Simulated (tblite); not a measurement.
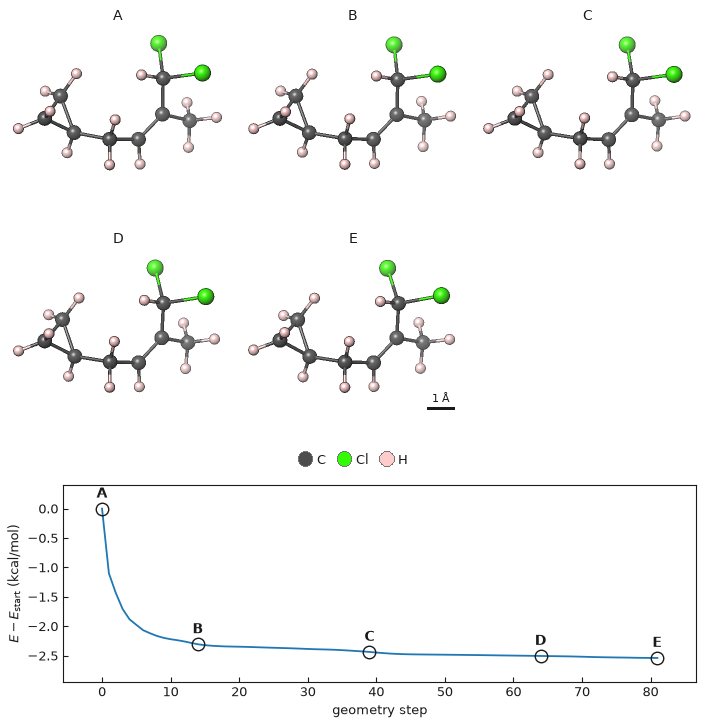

Frames of a relaxation of C8H12Cl2, marked on the history of the run. The picture is a ball-and-stick view, seen from a free direction.

Theory: GFN2-xTB geometry optimisation, gas phase (tblite). 

Question: Describe the path.

Answer: The largest move after the best rigid fit is that of an H atom, 0.29 Å. By element the largest moves are H 0.29 Å, Cl 0.28 Å, C 0.12 Å. Near-neighbour distances that change, for instance: C–C 1.528 → 1.492 Å, C–H 1.116 → 1.089 Å, C–C 1.353 → 1.331 Å, C–C 1.499 → 1.518 Å. Among the angles between lasting bonds that change: C–C–C 113.3° → 109.8°, H–C–H 104.8° → 107.8°, H–C–H 106.1° → 109.0°. Over 81 geometry steps the energy falls by 2.54 kcal/mol. From step 0 to 14: an H atom moves most (0.07 Å), energy −2.31 kcal/mol. From step 14 to 39: a Cl atom moves most (0.09 Å), energy −0.13 kcal/mol. From step 39 to 64: an H atom moves most (0.11 Å), energy −0.07 kcal/mol. From step 64 to 81: a Cl atom moves most (0.11 Å), energy −0.03 kcal/mol.

```
step  E − E(0), kcal/mol
   0                0.00
   1               -1.10
   2               -1.43
   3               -1.71
   4               -1.88
   5               -1.97
   6               -2.07
   7               -2.12
   8               -2.16
   9               -2.20
  10               -2.22
  14               -2.31
  17               -2.34
  21               -2.35
  25               -2.36
  29               -2.38
  32               -2.39
  36               -2.41
  40               -2.45
  44               -2.47
  47               -2.48
  51               -2.48
  55               -2.49
  59               -2.50
  62               -2.50
  66               -2.51
  70               -2.52
  74               -2.53
  77               -2.53
  81               -2.54
```

Timing: a run of the GFN2-xTB geometry optimisation behind this (22 atoms in its input) took 1.5 s on one thread of Intel Xeon, with a peak memory of 0.18 GiB. The host was shared with other jobs.
